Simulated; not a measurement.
# Ir(111) / 4 layers Pd(111) / Ir(111): conductance against the functional

A convergence study of Ir(111) / 4 layers Pd(111) / Ir(111) over the functional.

Program: an electronic-structure code. Level of theory: plane-wave DFT, LDA, PAW files; ballistic transport by layer matching (Landauer), zero bias, in the first sound run; inputs show where later runs differ. Results are calculated unless marked as measured.

## 1. Set-up

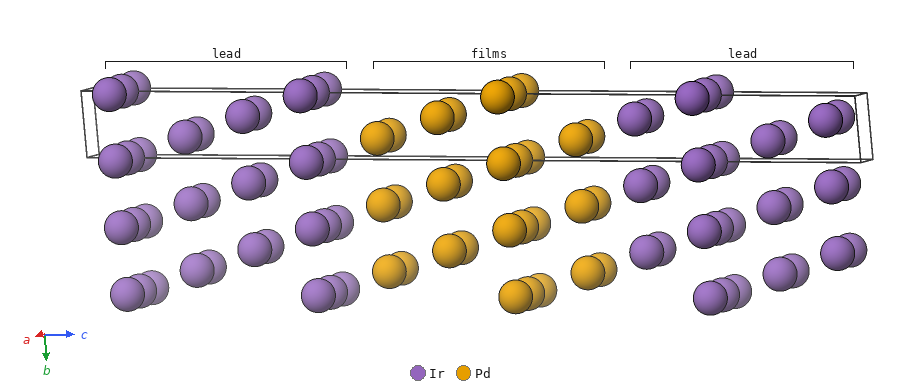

The starting structure, seen from the side, with the c axis across the page (iridium purple, palladium orange). 2×3×1 cells are drawn. Some periodic images of atoms are drawn too.

The cell holds 12 atoms: 8 Ir and 4 Pd. Its edges and angles: a = 2.715 Å, b = 2.715 Å, c = 26.954 Å, α = 90.0°, β = 90.0°, γ = 120.0°. It derives from Ir and Pd. Regions: lead, 8 atoms (8 Ir); films, 4 atoms (4 Pd). The structure is stacked along c, and the current runs across the ab planes.

## 2. Rung 1

This rung of a ladder sets the functional to lda, with a cutoff of 420 eV. Energies from -0.27 to 0.27 eV in steps of 0.036 eV cover the slope of the Fermi function at 300 K, so the program can form a conductance.

The input, input.yaml:

```yaml
crystal:
  lattice:
    - [2.7148657757, 0.0, 0.0]
    - [-1.3574328878, 2.3511427296, 0.0]
    - [0.0, 0.0, 26.9539287047]
  atoms:
    - { symbol: Ir, position: [0.0, 0.0, 0.0411197686] }
    - { symbol: Ir, position: [0.3333333333, 0.6666666667, 0.1233593059] }
    - { symbol: Ir, position: [0.6666666667, 0.3333333333, 0.2055988431] }
    - { symbol: Ir, position: [0.0, 0.0, 0.2878383803] }
    - { symbol: Pd, position: [0.3333333333, 0.6666666667, 0.3717186117] }
    - { symbol: Pd, position: [0.6666666667, 0.3333333333, 0.4572395372] }
    - { symbol: Pd, position: [0.0, 0.0, 0.5427604628] }
    - { symbol: Pd, position: [0.3333333333, 0.6666666667, 0.6282813883] }
    - { symbol: Ir, position: [0.6666666667, 0.3333333333, 0.7121616197] }
    - { symbol: Ir, position: [0.0, 0.0, 0.7944011569] }
    - { symbol: Ir, position: [0.3333333333, 0.6666666667, 0.8766406941] }
    - { symbol: Ir, position: [0.6666666667, 0.3333333333, 0.9588802314] }
kpoints:
  mp_grid: { grid: [13, 13, 1] }
hamiltonian:
  xc: lda
scf:
  occupations: { method: fermi_dirac, width: 0.1 }
output:
  transmission:
    leads: [[0, 1]]
    kmesh: [20, 20]
    e_range: [-0.27, 0.27]
    de: 0.036
```

On the command line:

```bash
> dft run input.yaml --threads 4 --pin off --max-ram 8192MiB --backend cpu --events-out ev --progress --plain --runs-dir out
```

Numbers of over 12 decimals in the logs are rounded to 6 here.

The program printed:

```text
Engine: dft, aarch64-unknown-linux-gnu
Pseudopotentials: kind: paw
Pseudopotential: Ir, paw, valence charge 17, recommended cutoff 420 eV (normal), Ir.paw
Pseudopotential: Pd, paw, valence charge 18, recommended cutoff 420 eV (normal), Pd.paw
Functional definition: SPW92
  exchange = slater_x
  correlation = pw_c
Crystal: 12 atoms, lattice volume = 172.048 Å³
Basis set: ecut = 420 eV, 3397 PW (Γ)
Bands: 125, of which v1, the nominal top of the filled ones, is band 104 counted from 1 (103 counted from 0)
Symmetry: 12 space group operations
Space group: P-3m1 (ITA 164), of the structure as read, at distance tolerance 5.6e-5 Å
k-points: 21 of 169
Non-local potential: Ir, projectors of the file, l = 0: 3, l = 1: 2, l = 2: 2, l = 3: 1
Non-local potential: Pd, projectors of the file, l = 0: 2, l = 1: 2, l = 2: 2, l = 3: 1
PAW form: soft (Blöchl's): semilocal exchange-correlation on the pseudo side does not see the compensation charge
PAW frozen core: Ir, regenerated for the run's functional, and the local potential with it (the file was generated under x = pbe(κ = 0.804, μ = 0.219515), c = pbe(β = 0.066725))
PAW frozen core: Pd, regenerated for the run's functional, and the local potential with it (the file was generated under x = pbe(κ = 0.804, μ = 0.219515), c = pbe(β = 0.066725))
PAW one-centre angular grid: Ir, 590 points (default); XC on 64 Gauss nodes
PAW one-centre angular grid: Pd, 590 points (default); XC on 64 Gauss nodes
Initial density: superposition of atomic densities (neutral atoms: chi_scale 0, normalization atom), corrected by the library's trained network
Initial wavefunctions: pseudopotential atomic-orbital guess
Functional: x = slater, c = lda
SCF iter   1: F=—  HF=-120685.655034 eV  |F-HF|=—  |Δ(HF+E_count)|=         —  Δρ=1.98e-2  dr2=4.29e1  ethr=1.77e-3  ⟨swp⟩=5.5  Hψ=8980  notcnv=0  defer=60
preconditioner: auto → Kerker (q_TF=auto, 2.816 Å⁻¹)  [metal: Δε(μ)=0.018 eV  Ē_g=7.492 eV  σ=0.100 eV  W_gap=0.05  n_scr=66 (ndim 8)  ℏωp=30.0 eV  f_vac=0.000  D(μ)=12.12/eV (n_scr^D=156)]
SCF iter   2: F=—  HF=-120685.547539 eV  |F-HF|=—  |Δ(HF+E_count)|=   1.07e-1  Δρ=1.07e-2  dr2=1.82e1  ethr=1.77e-3  ⟨swp⟩=1.0  Hψ=3024  notcnv=0  defer=60
SCF iter   3: F=—  HF=-120685.463360 eV  |F-HF|=—  |Δ(HF+E_count)|=   8.42e-2  Δρ=2.11e-3  dr2=5.04e-1  ethr=1.77e-3  ⟨swp⟩=1.0  Hψ=2529  notcnv=0  defer=60
SCF iter   4: F=—  HF=-120685.456324 eV  |F-HF|=—  |Δ(HF+E_count)|=   7.04e-3  Δρ=7.47e-4  dr2=3.36e-2  ethr=2.42e-4  ⟨swp⟩=1.0  Hψ=2632  notcnv=0  defer=65
SCF iter   5: F=—  HF=-120685.455944 eV  |F-HF|=—  |Δ(HF+E_count)|=   3.79e-4  Δρ=2.74e-4  dr2=9.30e-4  ethr=1.62e-5  ⟨swp⟩=1.0  Hψ=2529  notcnv=0  defer=65
SCF iter   6: F=—  HF=-120685.455934 eV  |F-HF|=—  |Δ(HF+E_count)|=   9.91e-6  Δρ=1.04e-4  dr2=3.19e-4  ethr=4.47e-7  ⟨swp⟩=1.0  Hψ=2530  notcnv=0  defer=65
SCF iter   7: F=—  HF=-120685.455890 eV  |F-HF|=—  |Δ(HF+E_count)|=   4.46e-5  Δρ=2.93e-5  dr2=8.90e-6  ethr=1.53e-7  ⟨swp⟩=1.0  Hψ=2529  notcnv=0  defer=65
SCF iter   8: F=—  HF=-120685.455868 eV  |F-HF|=—  |Δ(HF+E_count)|=   2.16e-5  Δρ=9.56e-6  dr2=1.34e-6  ethr=4.28e-9  ⟨swp⟩=1.8  Hψ=2798  notcnv=0  defer=66
SCF iter   9: F=—  HF=-120685.455868 eV  |F-HF|=—  |Δ(HF+E_count)|=   4.03e-8  Δρ=5.12e-6  dr2=7.71e-7  ethr=6.45e-10  ⟨swp⟩=1.7  Hψ=2647  notcnv=0  defer=66
SCF iter  10: F=-120685.455868 eV  HF=-120685.455868 eV  |F-HF|=2.24e-8  |Δ(HF+E_count)|=   8.70e-9  Δρ=1.00e-6  dr2=2.27e-8  ethr=4.81e-11  ⟨swp⟩=6.7  Hψ=6584  notcnv=0
SCF 1 converged in 10 iterations: F = -120685.455868 eV  dr2 = 2.27e-8
  greatest PAW one-centre occupation: 1.000 electrons in one spin orbital (limit 2), on the Ir atom at site 9 (counted from 0), in its partial waves of l = 0
transmission: 214 of 2112 steps passed
transmission: 424 of 2112 steps passed
[...]
transmission: 2112 of 2112 steps passed
SCF converged after 10 iterations
Free energy (F): -120685.455868 eV
Harris-Foulkes:  -120685.455868 eV  (|F-HF|=2.24e-8)
Internal energy: -120684.985042 eV  (E = F + TS)
E sigma→0 (E₀):  -120685.220455 eV
Entropy (-TS):   -0.470826 eV (-39.236 meV/atom)
Fermi energy:    23.444638 eV
--- Per-component energies (eV) ---
  E_band       = -1270.773654
  E_kinetic    = 7040.791935
  E_local      = -15625.222038  (includes V_loc(G=0)·N_el)
  E_nonlocal   = 1528.750472
  E_hartree    = 6131.202379
  E_xc         = -2803.221642
  E_vxc        = -3245.882904  (∫ρ·V_xc dr)
  E_paw        = -86116.108712  (= ΣΔE_a)
  E_vpaw       = -3231.615433  (= ΣTr[D̂ρ^β])
  E_aug_tail   = 0.001140  (compensation charges beyond the density's cutoff)
  E_ewald      = -30847.194329
  E_core_change = 6.015752  (= ΣΔE_core)
  E_smearing   = -0.470826  (= −TS)
  E_closure    = 0.000000  (closes the sum)
  Σ components = -120685.455868   (vs F -120685.455868, Δ=0.00e0)
--- Band table (eV; the first three rows and the last of 21) ---
  k-point 0: bands = [... 100 lower, 22.1769, 22.1779, 22.1779, 22.2557, 22.2557, 22.3876, 22.3876, 22.4731, ... 17 higher]
  k-point 1: bands = [... 100 lower, 22.0524, 22.1136, 22.1834, 22.1900, 22.3003, 22.3606, 22.4516, 22.4984, ... 17 higher]
  k-point 2: bands = [... 100 lower, 21.8354, 21.9231, 22.1764, 22.2082, 22.2906, 22.3451, 22.5017, 22.7385, ... 17 higher]
  k-point 20: bands = [... 100 lower, 23.2720, 23.6026, 23.8205, 23.8389, 23.9669, 24.0088, 24.0354, 24.2734, ... 17 higher]
--- Transmission ---
  basis      : 55 plane waves across, 48 finite elements along
  points     : 44, standing for a mesh of 20 x 20
  filling    : by the input's occupations and mesh, since the crystals that have channels conduct as metals do. If one of these is a semiconductor, that mesh has misplaced its level
  energies   : 16 from -0.270000 to 0.270000 eV about the Fermi level, 0.036000 eV apart; the leads are filled to 0.000000 eV, and channels, transmission and decay are at 0.018000 eV
  crystal 0  : Ir1, at the sites [0, 1], period 2.2167 Å, over 17.73 Å; its Hamiltonian steps by up to 11.8 meV
    offset         : up to 0.0000 Å between an atom of the period and one for which it stands
    filled         : 12.7 meV over the level at which it is neutral
    channels       : 1.475000e0 a spin
    conductance    : 1.8006e15 S/m² at 300 K; may be off by some 0.0 % by where its bands' edges are placed, 5.9 % from the k-mesh, 0.2 % from the distance to neutral
    slowest decay  : 0.0787 /Å at (0.4000, 0.2000)
  junction   : crystal 0 to crystal 0, 0.70 to 25.44 Å
    transmission   : 5.964144e-1 a spin
    conductance    : 7.4512e14 S/m² at 300 K (7.0047e14 on every other point, 7.4286e14 on every other energy)
    error estimate : 0.3 % from the energy spacing and 0.0 % from band edges of the leads and from resonances (wavevectors taken as independent; lower de), 11.1 % from the k-mesh, 10.4 % from the steps of its leads' Hamiltonians or their offsets (lay more layers), 1.2 % from the distance to neutral
    resistance     : 7.8668e-4 Ω µm² beyond half of each lead's own
```

It took 25 s on 4 threads of Arm Neoverse V2, shared host; peak memory 0.85 GiB.

This step gave:

```yaml
free_energy: -120685.4559 eV
energy_at_zero_smearing: -120685.2205 eV
fermi_energy: 23.44 eV
cell_area: 6.383 Å²
step_of_the_lead_s_potential: 11.8 meV
ballistic_conductance_of_the_lead: 1.80e15 S/m²
estimated_errors_of_the_lead_s_conductance: 0, 5.9, 0.2 % (band edges, k-mesh, distance from neutral)
lead_conductance_per_cell: 1.483 G₀
conductance_of_the_junction: 7.45e14 S/m²
junction_conductance_per_cell: 0.6138 G₀
estimated_errors_of_the_junction_s_conductance: 0.3, 0, 11.1, 10.4, 1.2 % (energy step, band edges, k-mesh, leads' steps, distance from neutral)
area_resistance_that_the_stack_adds_contact_term_taken_off_spin_by_spin: 0.7867 fΩ m²
```

Per spin. Table of transmission, zone mean by energy, zero at the Fermi level:

```
energy (eV)  transmission, zone mean
     -0.270                    0.833
     -0.234                    0.829
     -0.198                    0.855
     -0.162                    0.872
     -0.126                    0.786
     -0.090                    0.715
     -0.054                    0.627
     -0.018                    0.614
      0.018                    0.596
      0.054                    0.608
      0.090                    0.579
      0.126                    0.524
      0.162                    0.457
      0.198                    0.459
      0.234                    0.464
      0.270                    0.470
```

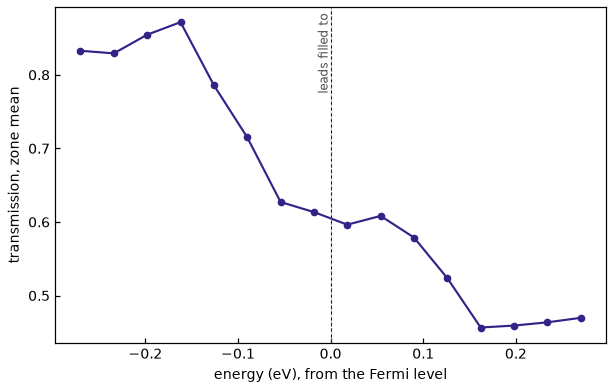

Transmission, zone mean, plotted against energy.

Per spin. Table of open channels, zone mean, lead by energy, zero at the Fermi level:

```
energy (eV)  open channels, zone mean, lead
     -0.270                            1.64
     -0.234                            1.64
     -0.198                            1.61
     -0.162                            1.58
     -0.126                            1.46
     -0.090                            1.46
     -0.054                            1.48
     -0.018                            1.48
      0.018                            1.48
      0.054                            1.56
      0.090                            1.56
      0.126                            1.59
      0.162                            1.59
      0.198                            1.69
      0.234                            1.69
      0.270                             1.7
```

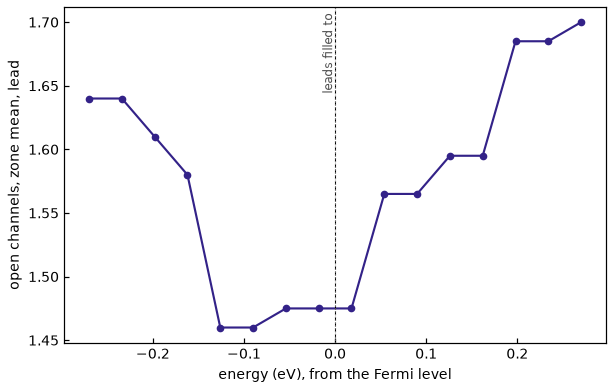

Open channels, zone mean, lead against energy.

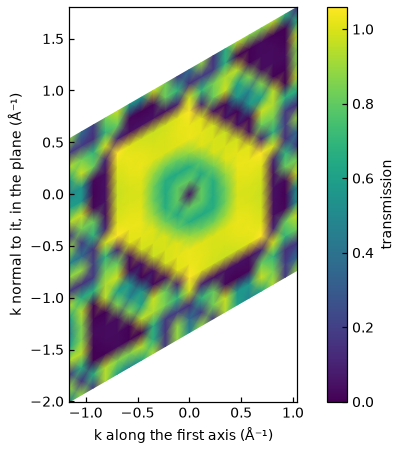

Transmission over k1 and k2. At -0.0180 eV from the Fermi level (the log's summary may quote the solved energy on the other side of it).

The lead's potential steps by 12 meV from period to period, small in itself. The program estimates the junction's conductance to 11 % from the k-mesh, 1.2 % from the leads' distance from neutral and 10 % from their steps.

By hand: 1/G − 1/G_lead = 1/0.7451 − 1/1.801 = 0.787 fΩ m² with G in 10¹⁵ S/m².

## 3. Rung 2

This rung of a ladder sets the functional to pbesol, with a cutoff of 420 eV.

This step: plane-wave DFT, PBEsol, PAW files; ballistic transport by layer matching (Landauer), zero bias.

input.yaml: that of step 2 with these lines changed.

```diff
@@ -21,3 +21,3 @@
 hamiltonian:
-  xc: lda
+  xc: pbesol
 scf:
```

The program printed:

```text
[...]
Crystal: 12 atoms, lattice volume = 172.048 Å³
Basis set: ecut = 420 eV, 3397 PW (Γ)
Bands: 125, of which v1, the nominal top of the filled ones, is band 104 counted from 1 (103 counted from 0)
Symmetry: 12 space group operations
[...]
k-points: 21 of 169
[...]
--- Transmission ---
  basis      : 55 plane waves across, 48 finite elements along
  points     : 44, standing for a mesh of 20 x 20
[...]
filled         : 13.2 meV over the level at which it is neutral
    channels       : 1.445000e0 a spin
[...]
slowest decay  : 0.0844 /Å at (0.4000, 0.2000)
  junction   : crystal 0 to crystal 0, 0.70 to 25.44 Å
    transmission   : 5.936429e-1 a spin
[...]
resistance     : 7.8986e-4 Ω µm² beyond half of each lead's own
[key lines of the parts left out:]
SCF converged after 10 iterations
Free energy (F): -122018.939432 eV
Fermi energy:    23.635036 eV
```

It took 26 s on 4 threads; peak memory 0.86 GiB.

This step gave:

```
free energy                                                                : -122018.9394 eV
energy at zero smearing                                                    : -122018.7051 eV
Fermi energy                                                               : 23.64 eV
step of the lead's potential                                               : 11.7 meV
ballistic conductance of the lead                                          : 1.79e15 S/m²
estimated errors of the lead's conductance                                 : 0, 5.8, 0.1 % (band edges, k-mesh, distance from neutral)
lead conductance per cell                                                  : 1.478 G₀
conductance of the junction                                                : 7.42e14 S/m²
junction conductance per cell                                              : 0.6114 G₀
estimated errors of the junction's conductance                             : 0.3, 0, 11.1, 15.3, 1.2 % (energy step, band edges, k-mesh, leads' steps, distance from neutral)
area resistance that the stack adds (contact term taken off, spin by spin) : 0.7899 fΩ m²
```

Per spin. Transmission, zone mean against energy, zero at the Fermi level:

```
energy (eV)  transmission, zone mean
     -0.270                    0.824
     -0.234                    0.820
     -0.198                    0.844
     -0.162                    0.865
     -0.126                    0.784
     -0.090                    0.711
     -0.054                    0.625
     -0.018                    0.609
      0.018                    0.594
      0.054                    0.603
      0.090                    0.578
      0.126                    0.521
      0.162                    0.454
      0.198                    0.457
      0.234                    0.462
      0.270                    0.469
```

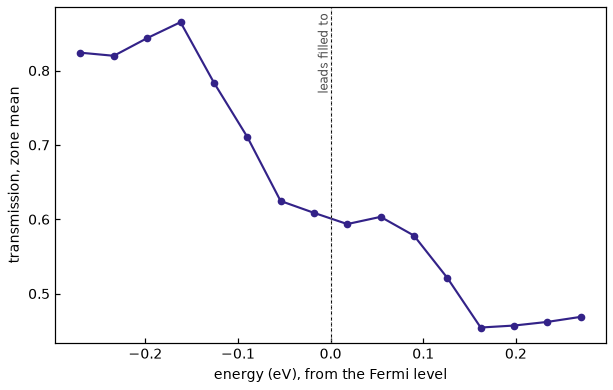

Transmission, zone mean against energy.

The conductance of the junction is 7.4e14 S/m², 0.40 % under the 7.5e14 S/m² of the last finished run, within the error estimates, leads' steps apart, of 11 and 11 %. The estimate from the leads' steps, 15 %, is larger still.

## 4. Rung 3

This rung of a ladder sets the functional to pbe, with a cutoff of 420 eV.

This step: plane-wave DFT, PBE, PAW files; ballistic transport by layer matching (Landauer), zero bias.

input.yaml: that of step 3 with these lines changed.

```diff
@@ -21,3 +21,3 @@
 hamiltonian:
-  xc: pbesol
+  xc: pbe
 scf:
```

The program printed:

```text
[...]
Crystal: 12 atoms, lattice volume = 172.048 Å³
Basis set: ecut = 420 eV, 3397 PW (Γ)
Bands: 125, of which v1, the nominal top of the filled ones, is band 104 counted from 1 (103 counted from 0)
Symmetry: 12 space group operations
[...]
k-points: 21 of 169
[...]
--- Transmission ---
  basis      : 55 plane waves across, 48 finite elements along
  points     : 44, standing for a mesh of 20 x 20
[...]
filled         : 14.1 meV over the level at which it is neutral
    channels       : 1.445000e0 a spin
[...]
slowest decay  : 0.0886 /Å at (0.4000, 0.2000)
  junction   : crystal 0 to crystal 0, 0.70 to 25.44 Å
    transmission   : 5.819774e-1 a spin
[...]
resistance     : 8.0615e-4 Ω µm² beyond half of each lead's own
[key lines of the parts left out:]
SCF converged after 9 iterations
Free energy (F): -123373.822411 eV
Fermi energy:    23.804628 eV
```

It took 24 s on 4 threads; peak memory 0.86 GiB.

Numbers from this step:

```
free energy                                                                : -123373.8224 eV
energy at zero smearing                                                    : -123373.5888 eV
Fermi energy                                                               : 23.80 eV
step of the lead's potential                                               : 11.8 meV
lead conductance per cell                                                  : 1.473 G₀
conductance of the junction                                                : 7.32e14 S/m²
junction conductance per cell                                              : 0.6034 G₀
estimated errors of the junction's conductance                             : 0.4, 0, 10.8, 13.6, 1.4 % (energy step, band edges, k-mesh, leads' steps, distance from neutral)
area resistance that the stack adds (contact term taken off, spin by spin) : 0.8062 fΩ m²
```

Per spin. The transmission, zone mean by energy, zero at the Fermi level:

```
energy (eV)  transmission, zone mean
     -0.270                    0.803
     -0.234                    0.822
     -0.198                    0.832
     -0.162                    0.861
     -0.126                    0.790
     -0.090                    0.711
     -0.054                    0.620
     -0.018                    0.601
      0.018                    0.582
      0.054                    0.594
      0.090                    0.567
      0.126                    0.509
      0.162                    0.447
      0.198                    0.453
      0.234                    0.458
      0.270                    0.463
```

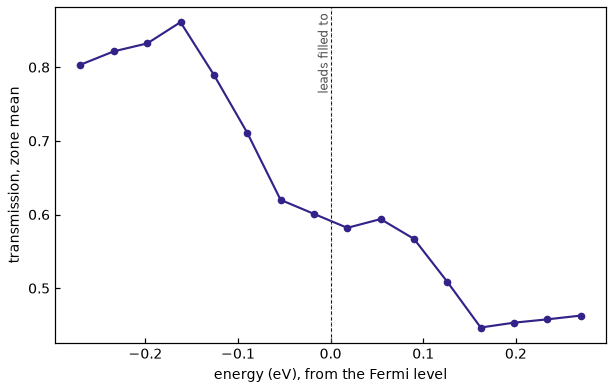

Transmission, zone mean, plotted against energy.

The conductance of the junction is 7.3e14 S/m², 1.3 % under the 7.4e14 S/m² of the last finished run, within the error estimates, leads' steps apart, of 11 and 11 %. The estimate from the leads' steps, 14 %, is larger still.

(Part 1 of 2 ends here.)

[Logs are printed without paths, hosts, clocks, repeated set-up lines and the standing remarks that a program may print on its own settings, such as how far it seeks lower states.]

[Hosts, paths, dates, database ids (printed as entryN), source tags and the programs' standing remarks are cut or masked in the printed files.]
